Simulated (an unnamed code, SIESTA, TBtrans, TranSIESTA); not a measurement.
# Transport through 3 layers of BaO(001) between Ca(100) leads (relaxed at zero bias, lead layers held), part 4 of 6

Aim: how much does the transmission of 3 layers of BaO(001) between Ca(100) leads (relaxed at zero bias, lead layers held) hang on the level of theory? The current runs along the third cell vector; the first and last atoms are layers of the leads.

SIESTA 5.4.2, the unnamed code, TranSIESTA 5.4.2 and TBtrans 5.4.2; PBE, numerical atomic orbitals (DZP), PseudoDojo norm-conserving files converted to PSML; other levels are named step by step (the session's first sound run).

So far, transmission at the Fermi level: step 3 (the same cell by plane waves) 0.0726.

## Step 6: T(E) at 0 V, case PBE, DZP

This step: PBE, numerical atomic orbitals (DZP), PseudoDojo norm-conserving files converted to PSML; open system by non-equilibrium Green functions (TBtrans 5.4.2).

With the Hamiltonian fixed, the transmission follows on an energy grid along the real axis; no further self-consistency is needed.

The input, TBT.fdf:

```
TS.Voltage 0 eV
%block TBT.k
  14 0 0 0.0
  0 14 0 0.0
  0 0 1 0.0
%endblock TBT.k
%block TBT.Contour.line
  from -1.02 eV to 1.02 eV
  delta 0.04 eV
  method mid-rule
%endblock TBT.Contour.line
TBT.T.Bulk true
TBT.DOS.Gf true
TBT.T.Eig 0
TBT.Elecs.Eta 0.0001 eV
%include DEV.fdf
```

The run is started by

```bash
$ OMP_NUM_THREADS=1 mpirun -n 4 tbtrans TBT.fdf > dzp.tbt0.out
```

The log of the run:

```text
[set-up: chosen lines alone; mixer, timer, moment and ruler lines and repeats of a warning are left out throughout]
                           *  WELCOME TO TBtrans  *
reinit: Reading from file TBT.fdf
reinit: System Label: DEV
tbt: Number of transport k-points = 100
tbt: Electronic temperature (reference)             =  300.0000 K
tbt: No applied bias
tbt:           >> Electrodes <<
tbt: >> Left
tbt:   Chemical shift                               =    0.000000 eV
tbt:   Electronic temperature                       =  300.000000 K
tbt:   Electrode self-energy imaginary Eta          =  0.1000E-03 eV
tbt: >> Right
tbt:   Chemical shift                               =    0.000000 eV
tbt:   Electronic temperature                       =  300.000000 K
tbt:   Electrode self-energy imaginary Eta          =  0.1000E-03 eV
ts:              >> TBtrans contour <<
 Left principal cell is perfect!
 Right principal cell is perfect!
Region (11): [A]-device
  [ 5 -- 15 ]
  [ 1 -- 4 ]
  [ 16 -- 19 ]
  [ 12 -- 15 ]
Region (3): [TRI] device region
tbt: Estimated file size of DEV.TBT.nc: 3.625 MB
[...]
Currents (ensure entire Fermi function window):
Left -> Right, V [V] / I [A]:  0.00000     V /  0.00000     A
Left -> Right, V [V] / P [W]:  0.00000     V /  0.00000     W
```

Numbers from this step:

```yaml
transmission_at_the_fermi_level: 0.01188
open_channels_of_the_lead: 1.331
conductance: 0.01178 G₀
conductance_per_area: 5.99e12 S/m²
```

One spin. The transmission by energy, zero at the Fermi level:

```
energy (eV)  transmission
     -1.000       0.00947
     -0.880       0.00944
     -0.760       0.00935
     -0.640       0.00932
     -0.520       0.00983
     -0.400       0.00921
     -0.280       0.00959
     -0.160        0.0105
     -0.040        0.0115
      0.000        0.0119
      0.040        0.0121
      0.080        0.0123
      0.160        0.0101
      0.280       0.00493
      0.400       0.00318
      0.520       0.00507
      0.640        0.0118
      0.760        0.0236
      0.880        0.0347
      1.000        0.0455
```

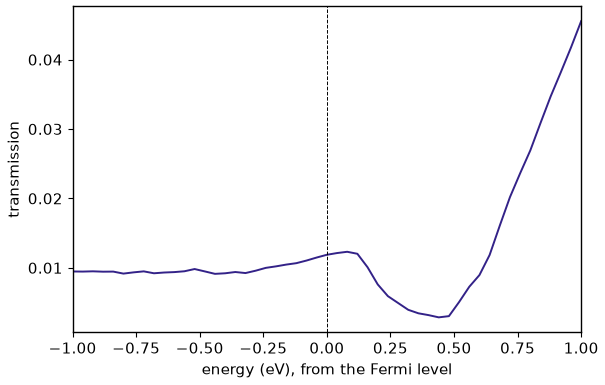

Transmission, plotted against energy.

At the mean Fermi level; k in fractions of b1, b2. Transmission by k, the first 40 of 100 rows:

| k1 | k2 | weight | t |
| --- | --- | --- | --- |
| -0.4286 | 0 | 0.0102 | 0.003844 |
| -0.3571 | 0 | 0.0102 | 0.005249 |
| -0.2857 | 0 | 0.0102 | 0.008237 |
| -0.2143 | 0 | 0.0102 | 0.01591 |
| -0.1429 | 0 | 0.0102 | 0.04367 |
| -0.07143 | 0 | 0.0102 | 0.1238 |
| 0 | 0 | 0.005102 | 0.2004 |
| 0.5 | 0 | 0.005102 | 0.00311 |
| -0.4286 | 0.07143 | 0.0102 | 0.003593 |
| -0.3571 | 0.07143 | 0.0102 | 0.005058 |
| -0.2857 | 0.07143 | 0.0102 | 0.007413 |
| -0.2143 | 0.07143 | 0.0102 | 0.01414 |
| -0.1429 | 0.07143 | 0.0102 | 0.03531 |
| -0.07143 | 0.07143 | 0.0102 | 0.08459 |
| 0 | 0.07143 | 0.0102 | 0.1238 |
| 0.07143 | 0.07143 | 0.0102 | 0.08459 |
| 0.1429 | 0.07143 | 0.0102 | 0.03531 |
| 0.2143 | 0.07143 | 0.0102 | 0.01414 |
| 0.2857 | 0.07143 | 0.0102 | 0.007413 |
| 0.3571 | 0.07143 | 0.0102 | 0.005058 |
| 0.4286 | 0.07143 | 0.0102 | 0.003593 |
| 0.5 | 0.07143 | 0.0102 | 0.002825 |
| -0.4286 | 0.1429 | 0.0102 | 0.002792 |
| -0.3571 | 0.1429 | 0.0102 | 0.005094 |
| -0.2857 | 0.1429 | 0.0102 | 0.006227 |
| -0.2143 | 0.1429 | 0.0102 | 0.01068 |
| -0.1429 | 0.1429 | 0.0102 | 0.02058 |
| -0.07143 | 0.1429 | 0.0102 | 0.03531 |
| 0 | 0.1429 | 0.0102 | 0.04367 |
| 0.07143 | 0.1429 | 0.0102 | 0.03531 |
| 0.1429 | 0.1429 | 0.0102 | 0.02058 |
| 0.2143 | 0.1429 | 0.0102 | 0.01068 |
| 0.2857 | 0.1429 | 0.0102 | 0.006227 |
| 0.3571 | 0.1429 | 0.0102 | 0.005094 |
| 0.4286 | 0.1429 | 0.0102 | 0.002792 |
| 0.5 | 0.1429 | 0.0102 | 0.001851 |
| -0.4286 | 0.2143 | 0.0102 | 0.001828 |
| -0.3571 | 0.2143 | 0.0102 | 2.24e-10 |
| -0.2857 | 0.2143 | 0.0102 | 0.005392 |
| -0.2143 | 0.2143 | 0.0102 | 0.007553 |

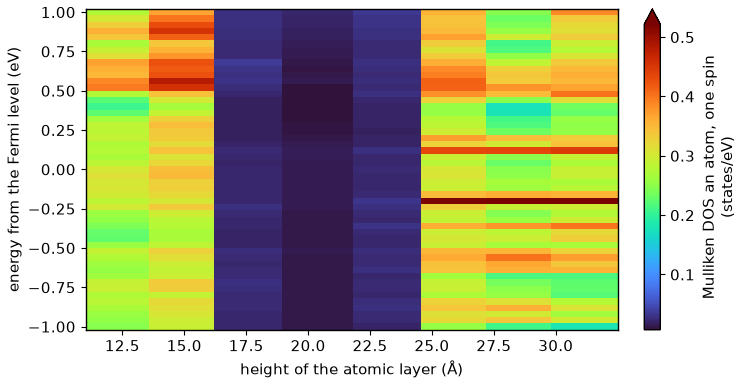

Mulliken DOS an atom, one spin over height of the atomic layer and energy from the Fermi level.

One spin. Open channels of the lead against energy, zero at the Fermi level:

```csv
energy (eV),open channels of the lead
-1.000,1.11
-0.880,1.23
-0.760,1.23
-0.640,1.21
-0.520,1.29
-0.400,1.17
-0.280,1.21
-0.160,1.29
-0.040,1.33
0.000,1.33
0.040,1.29
0.160,1.34
0.280,1.25
0.400,1.15
0.520,1.33
0.640,1.51
0.760,1.51
0.880,1.64
1.000,1.60
```

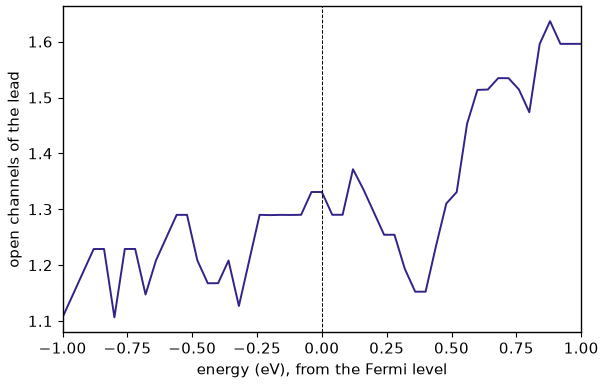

Open channels of the lead, plotted against energy.

One spin; device region. The density of states, device by energy, zero at the Fermi level; read off at these points:

```csv
energy (eV),"density of states, device (states/eV)"
-1.000,1.30
-0.840,1.64
-0.680,1.37
-0.560,1.85
-0.520,1.78
-0.400,1.51
-0.240,1.70
-0.200,2.50
-0.080,1.58
0.000,1.61
0.080,1.53
0.120,2.07
0.240,1.50
0.400,1.23
0.520,2.13
0.680,1.93
0.840,1.89
1.000,1.80
```

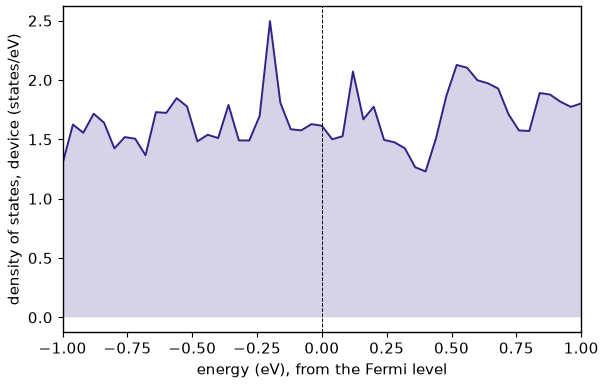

Density of states, device against energy.

The conductance is 0.0118 G0. By hand: With G0 = 2e²/h = 77.48 µS, G = 0.0118 × 77.48 µS = 0.913 µS, a resistance of 1.10 MΩ a cell. Per area that is a resistance of 0.167 Ω µm². The largest transmission lies at normal incidence, 0.20.

## Step 7: Self-consistent junction, 0 V, case basis SZP

This step: PBE, numerical atomic orbitals (SZP), PseudoDojo norm-conserving files converted to PSML; open system by non-equilibrium Green functions (TranSIESTA 5.4.2).

Changed here: basis SZP. A smaller basis is cheaper as a rule and a larger one more complete; the conductance shows what that is worth. The electrode was run again at this level first.

The input, DEV.fdf:

```
SystemLabel DEV
NumberOfAtoms 19
NumberOfSpecies 3
%block ChemicalSpeciesLabel
  1 20 Ca
  2 8 O
  3 56 Ba
%endblock ChemicalSpeciesLabel
LatticeConstant 1.0 Ang
%block LatticeVectors
  3.903229 0.000000 0.000000
  0.000000 3.903229 0.000000
  0.000000 0.000000 43.520000
%endblock LatticeVectors
AtomicCoordinatesFormat Ang
%block AtomicCoordinatesAndAtomicSpecies
  0.000000 0.000000 1.380000 1
  1.951615 1.951615 4.140000 1
  0.000000 0.000000 6.900000 1
  1.951615 1.951615 9.660000 1
  0.000000 0.000000 12.294700 1
  1.951615 1.951615 14.857357 1
  1.951615 1.951615 17.544282 2
  0.000001 0.000001 17.529028 3
  0.000001 0.000001 20.381144 2
  1.951615 1.951615 20.379304 3
  1.951615 1.951615 23.216707 2
  0.000001 0.000001 23.229315 3
  1.951615 1.951615 25.904174 1
  0.000000 0.000000 28.491319 1
  1.951615 1.951615 31.163387 1
  0.000000 0.000000 33.860000 1
  1.951615 1.951615 36.620000 1
  0.000000 0.000000 39.380000 1
  1.951615 1.951615 42.140000 1
%endblock AtomicCoordinatesAndAtomicSpecies
XC.Functional GGA
XC.Authors PBE
PAO.BasisSize SZP
PAO.EnergyShift 0.01 Ry
PAO.SplitNorm 0.15
Mesh.Cutoff 300 Ry
ElectronicTemperature 300 K
Spin non-polarized
MaxSCFIterations 200
SCF.MustConverge true
SCF.DM.Tolerance 0.002
SCF.H.Tolerance 0.03 eV
TS.SCF.DM.Tolerance 0.0001
TS.SCF.H.Tolerance 2.205e-04 Ry
SCF.Mixer.Method Pulay
SCF.Mixer.Weight 0.05
SCF.Mixer.History 10
WriteMullikenPop 1
%block kgrid.MonkhorstPack
  8 0 0 0.0
  0 8 0 0.0
  0 0 2 0.0
%endblock kgrid.MonkhorstPack
%block TS.Elecs
  Left
  Right
%endblock TS.Elecs
%block TS.Elec.Left
  HS ELEC.TSHS
  DM-init bulk
  chemical-potential Left
  semi-inf-direction -A3
  electrode-position 1
  bulk true
  Eta 0.0001 eV
  Out-of-core true
  tbt.Out-of-core false
%endblock TS.Elec.Left
%block TS.Elec.Right
  HS ELEC.TSHS
  DM-init bulk
  chemical-potential Right
  semi-inf-direction +A3
  electrode-position end -1
  bulk true
  Eta 0.0001 eV
  Out-of-core true
  tbt.Out-of-core false
%endblock TS.Elec.Right
%block TS.ChemPots
  Left
  Right
%endblock TS.ChemPots
%block TS.ChemPot.Left
  mu V/2
  contour.eq
    begin
      C-Left
      T-Left
    end
%endblock TS.ChemPot.Left
%block TS.Contour.C-Left
  part circle
  from -70.0 eV + V/2 to -10 kT + V/2
  points 40
  method g-legendre
%endblock TS.Contour.C-Left
%block TS.Contour.T-Left
  part tail
  from prev to inf
  points 10
  method g-fermi
%endblock TS.Contour.T-Left
%block TS.ChemPot.Right
  mu -V/2
  contour.eq
    begin
      C-Right
      T-Right
    end
%endblock TS.ChemPot.Right
%block TS.Contour.C-Right
  part circle
  from -70.0 eV - V/2 to -10 kT - V/2
  points 40
  method g-legendre
%endblock TS.Contour.C-Right
%block TS.Contour.T-Right
  part tail
  from prev to inf
  points 10
  method g-fermi
%endblock TS.Contour.T-Right
TS.Elecs.Neglect.Principal true
TS.Contours.Eq.Pole 2.5 eV
%block TS.Contours.nEq
  neq
%endblock TS.Contours.nEq
%block TS.Contour.nEq.neq
  part line
  from -|V|/2 - 5 kT to |V|/2 + 5 kT
  delta 0.02 eV
  method mid-rule
%endblock TS.Contour.nEq.neq
Diag.ParallelOverK true
SaveElectrostaticPotential true
DM.UseSaveDM true
SolutionMethod transiesta
TS.Voltage 0 eV
TS.SCF.dQ.Converge false
TS.Contours.nEq.Eta 0.005 eV
```

The run is started by

```bash
$ OMP_NUM_THREADS=1 mpirun -n 4 siesta DEV.fdf > szp.scf0.out
```

The log of the run:

```text
[...]
initatomlists: Number of atoms, orbitals, and projectors:     19   155   327
siesta: k-grid: Number of k-points = 77
ts: Voltage                                         =    0.0000 Volts
Attempting to read DM, EDM from TSDE file... Failed...
Attempting to read DM from file... Failed...
InitMesh: MESH = 48 x 48 x 480 = 1105920
[...]
iscf     Eharris(eV)        E_KS(eV)     FreeEng(eV)     dDmax    Ef(eV) dHmax(eV)
[...]
ts-scf:   15   -20866.858103   -20866.893989   -20866.893989  0.000700 -3.236161  0.025775
[...]
ts-scf:   17   -20866.886182   -20866.887390   -20866.887390  0.000060 -3.236161  0.003453
ts-q:    97.590    39.536     0.439    39.536     0.450  0.148E-01
ts-scf:   18   -20866.885286   -20866.886350   -20866.886350  0.000023 -3.236161  0.002111
[...]
SCF Convergence by DM+H criterion
max |DM_out - DM_in|         :     0.0000230647
max |H_out - H_in|      (eV) :     0.0021105244
     Q(TS) - Q(dev)          :     0.0147743785
SCF cycle converged after 18 iterations
Total charge                  [Q]  :    178.01477
Excess charge                [dQ]  :  1.47744E-02
siesta:         Total =  -17312.946108
siesta:         Fermi =      -3.236161
Job completed
```

The potential energy less E_F, planar mean oscillates, so the rows of the table below give means over windows of 2.72 Å about each position, cut where the curve ends. Its first 14 maxima inside the range that stand out by 2 % of the span (Å: eV): 2.7: -0.00167, 5.5: 0.0761, 8.3: 0.170, 11.1: -0.248, 13.5: -0.701, 16.1: -2.33, 19.0: -3.31, 21.8: -3.27, 24.7: -2.30, 27.2: -0.581, 29.7: -0.427, 32.5: -0.138, 35.3: 0.0347, 38.1: -0.0496. Its first 14 minima: 1.5: -12.5, 4.2: -12.6, 7.0: -12.3, 9.7: -12.5, 12.3: -12.7, 14.8: -12.6, 17.6: -21.1, 20.3: -21.2, 23.2: -21.3, 25.8: -12.8, 28.5: -12.8, 31.2: -12.7, 33.8: -12.6, 36.6: -12.7.

Electrostatic, planar mean. The potential energy less E_F, planar mean by z; means over each step:

| z (Å) | potential energy less E_F, planar mean (eV) |
| --- | --- |
| 1.36 | -4.71 |
| 4.08 | -4.66 |
| 6.80 | -4.58 |
| 9.52 | -4.57 |
| 12.24 | -4.81 |
| 14.96 | -5.48 |
| 17.68 | -10.2 |
| 20.40 | -10.5 |
| 23.12 | -10.2 |
| 25.84 | -5.44 |
| 28.56 | -4.93 |
| 31.28 | -4.79 |
| 34.00 | -4.67 |
| 36.72 | -4.69 |
| 39.44 | -4.73 |
| 42.16 | -4.89 |

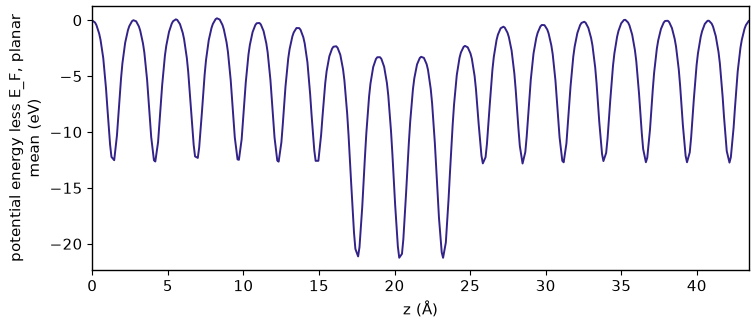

Potential energy less E_F, planar mean against z.

The open region is not held to a fixed charge; it ends 0.015 electron over neutrality, which is small. The largest force on an atom between the electrode layers and over 3 Å from them is 1.2 eV/Å.

## Step 8: T(E) at 0 V, case basis SZP

This step: PBE, numerical atomic orbitals (SZP), PseudoDojo norm-conserving files converted to PSML; open system by non-equilibrium Green functions (TBtrans 5.4.2).

TBT.fdf is that of step 6.

The run is started by

```bash
$ OMP_NUM_THREADS=1 mpirun -n 4 tbtrans TBT.fdf > szp.tbt0.out
```

The log of the run:

```text
[set-up: chosen lines alone; mixer, timer, moment and ruler lines and repeats of a warning are left out throughout]
                           *  WELCOME TO TBtrans  *
reinit: Reading from file TBT.fdf
reinit: System Label: DEV
tbt: Number of transport k-points = 100
tbt: Electronic temperature (reference)             =  300.0000 K
tbt: No applied bias
tbt:           >> Electrodes <<
tbt: >> Left
tbt:   Chemical shift                               =    0.000000 eV
tbt:   Electronic temperature                       =  300.000000 K
[...]
tbt:   Chemical shift                               =    0.000000 eV
tbt:   Electronic temperature                       =  300.000000 K
tbt:   Electrode self-energy imaginary Eta          =  0.1000E-03 eV
ts:              >> TBtrans contour <<
 Left principal cell is perfect!
 Right principal cell is perfect!
Region (11): [A]-device
  [ 5 -- 15 ]
  [ 1 -- 4 ]
  [ 16 -- 19 ]
  [ 12 -- 15 ]
Region (3): [TRI] device region
tbt: Estimated file size of DEV.TBT.nc: 3.080 MB
[...]
Currents (ensure entire Fermi function window):
Left -> Right, V [V] / I [A]:  0.00000     V /  0.00000     A
Left -> Right, V [V] / P [W]:  0.00000     V /  0.00000     W
```

One spin. The transmission by energy, zero at the Fermi level:

```csv
energy (eV),transmission
-1.000,0.0140
-0.880,0.0152
-0.760,0.0159
-0.640,0.0168
-0.520,0.0183
-0.400,0.0203
-0.280,0.0246
-0.160,0.0283
-0.040,0.0345
0.000,0.0359
0.040,0.0386
0.080,0.0409
0.160,0.0165
0.280,0.00543
0.400,0.00403
0.520,0.00345
0.640,0.00397
0.760,0.00309
0.880,0.00592
1.000,0.0144
```

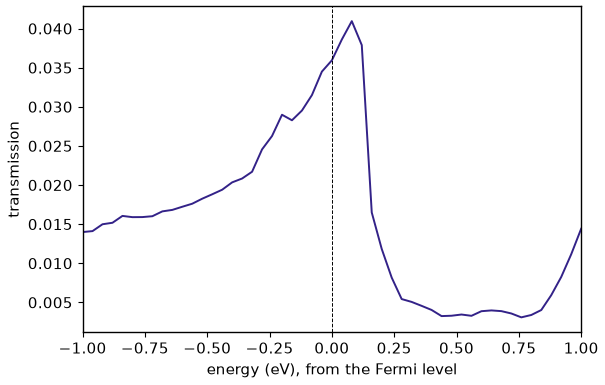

Transmission, plotted against energy.

The conductance is 0.0360 G0, 3.1 times that of the case PBE, DZP. Per area that is a resistance of 0.0546 Ω µm².

## Step 9: Transmission at zero bias, case basis TZP

This step: PBE, numerical atomic orbitals (TZP), PseudoDojo norm-conserving files converted to PSML; open system by non-equilibrium Green functions (TBtrans 5.4.2).

Changed here: basis TZP. A smaller basis is cheaper as a rule and a larger one more complete; the conductance shows what that is worth. The electrode was run again at this level first. The self-consistent run for this step, of the same form as before, is left out; it ended after 37 cycles with 0.014 electron out of balance.

TBT.fdf is that of step 8.

The run is started by

```bash
$ OMP_NUM_THREADS=1 mpirun -n 4 tbtrans TBT.fdf > tzp.tbt0.out
```

The log of the run:

```text
[set-up: chosen lines alone; mixer, timer, moment and ruler lines and repeats of a warning are left out throughout]
                           *  WELCOME TO TBtrans  *
reinit: Reading from file TBT.fdf
reinit: System Label: DEV
tbt: Number of transport k-points = 100
tbt: Electronic temperature (reference)             =  300.0000 K
tbt: No applied bias
tbt:           >> Electrodes <<
tbt: >> Left
tbt:   Chemical shift                               =    0.000000 eV
tbt:   Electronic temperature                       =  300.000000 K
[...]
tbt:   Chemical shift                               =    0.000000 eV
tbt:   Electronic temperature                       =  300.000000 K
tbt:   Electrode self-energy imaginary Eta          =  0.1000E-03 eV
ts:              >> TBtrans contour <<
 Left principal cell is perfect!
 Right principal cell is perfect!
Region (11): [A]-device
  [ 5 -- 15 ]
  [ 1 -- 4 ]
  [ 16 -- 19 ]
  [ 12 -- 15 ]
Region (3): [TRI] device region
tbt: Estimated file size of DEV.TBT.nc: 4.170 MB
[...]
Currents (ensure entire Fermi function window):
Left -> Right, V [V] / I [A]:  0.00000     V /  0.00000     A
Left -> Right, V [V] / P [W]:  0.00000     V /  0.00000     W
```

One spin. The transmission by energy, zero at the Fermi level:

| energy (eV) | transmission |
| --- | --- |
| -1.000 | 0.00929 |
| -0.920 | 0.00948 |
| -0.800 | 0.00915 |
| -0.720 | 0.00929 |
| -0.600 | 0.00929 |
| -0.520 | 0.00965 |
| -0.400 | 0.00909 |
| -0.320 | 0.00924 |
| -0.200 | 0.00989 |
| -0.120 | 0.0104 |
| 0.000 | 0.0113 |
| 0.120 | 0.0122 |
| 0.200 | 0.00829 |
| 0.320 | 0.00461 |
| 0.400 | 0.00435 |
| 0.480 | 0.00729 |
| 0.600 | 0.0134 |
| 0.720 | 0.0230 |
| 0.800 | 0.0292 |
| 0.880 | 0.0366 |
| 1.000 | 0.0489 |

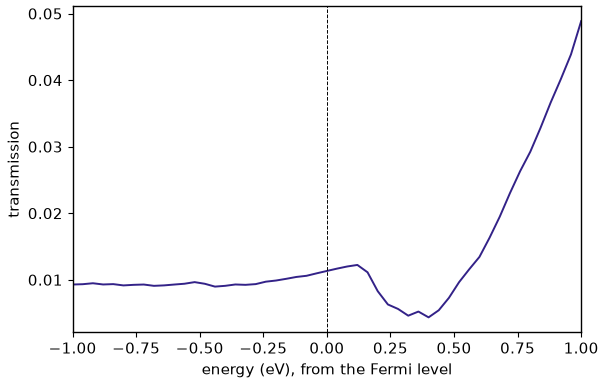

Transmission, plotted against energy.

The conductance is 0.0113 G0, 4.0 % under that of the case PBE, DZP. The thermopower is negative, since T(E) rises through the Fermi level. Per area that is a resistance of 0.174 Ω µm².

## Step 10: Transmission at zero bias, case periodic cell

This step: PBE, numerical atomic orbitals (DZP), PseudoDojo norm-conserving files converted to PSML; Hamiltonian of the periodic cell between leads' self-energies (TBtrans 5.4.2).

Changed here: periodic cell. A periodic run needs no contour and no self-energies in its cycle; at zero bias it agrees with the open one where the leads screen well. The self-consistent run for this step, of the same form as before, is left out; it ended after 24 cycles.

TBT.fdf: that of step 9 with these lines changed.

```diff
@@ -1,2 +1,3 @@
 TS.Voltage 0 eV
+TBT.HS DEV.TSHS
 %block TBT.k
```

The run is started by

```bash
$ OMP_NUM_THREADS=1 mpirun -n 4 tbtrans TBT.fdf > periodic.tbt0.out
```

The log of the run:

```text
[set-up: chosen lines alone; mixer, timer, moment and ruler lines and repeats of a warning are left out throughout]
                           *  WELCOME TO TBtrans  *
reinit: Reading from file TBT.fdf
reinit: System Label: DEV
tbt: Number of transport k-points = 100
tbt: Electronic temperature (reference)             =  300.0000 K
tbt: No applied bias
tbt:           >> Electrodes <<
tbt: >> Left
tbt:   Chemical shift                               =    0.000000 eV
tbt:   Electronic temperature                       =  300.000000 K
[...]
tbt:   Chemical shift                               =    0.000000 eV
tbt:   Electronic temperature                       =  300.000000 K
tbt:   Electrode self-energy imaginary Eta          =  0.1000E-03 eV
ts:              >> TBtrans contour <<
 Left principal cell is perfect!
 Right principal cell is perfect!
Region (11): [A]-device
  [ 5 -- 15 ]
  [ 1 -- 4 ]
  [ 16 -- 19 ]
  [ 12 -- 15 ]
Region (3): [TRI] device region
tbt: Estimated file size of DEV.TBT.nc: 3.625 MB
[...]
Currents (ensure entire Fermi function window):
Left -> Right, V [V] / I [A]:  0.00000     V /  0.00000     A
Left -> Right, V [V] / P [W]:  0.00000     V /  0.00000     W
```

One spin. Transmission against energy, zero at the Fermi level:

```
energy (eV)  transmission
     -1.000       0.00857
     -0.800       0.00833
     -0.600       0.00902
     -0.400       0.00925
     -0.200        0.0110
      0.000        0.0137
      0.080        0.0149
      0.200       0.00848
      0.400       0.00344
      0.600       0.00851
      0.800        0.0230
      1.000        0.0378
```

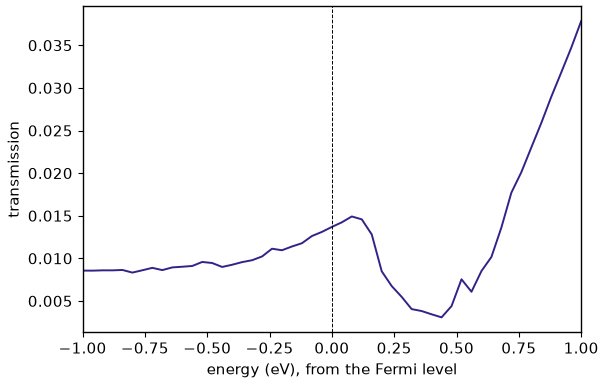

Transmission against energy.

The conductance is 0.0136 G0, 16 % over that of the case PBE, DZP. Per area that is a resistance of 0.144 Ω µm².

(Continued in part 5 of 6.)

[Logs are printed without paths, hosts, clocks, repeated set-up lines and the standing remarks that a program may print on its own settings, such as how far it seeks lower states.]

[Hosts, paths, dates, database ids (printed as entryN), source tags and the programs' standing remarks are cut or masked in the printed files.]

[The hand estimate by Mott's formula is printed only where it lies within 25 % of the full integral.]
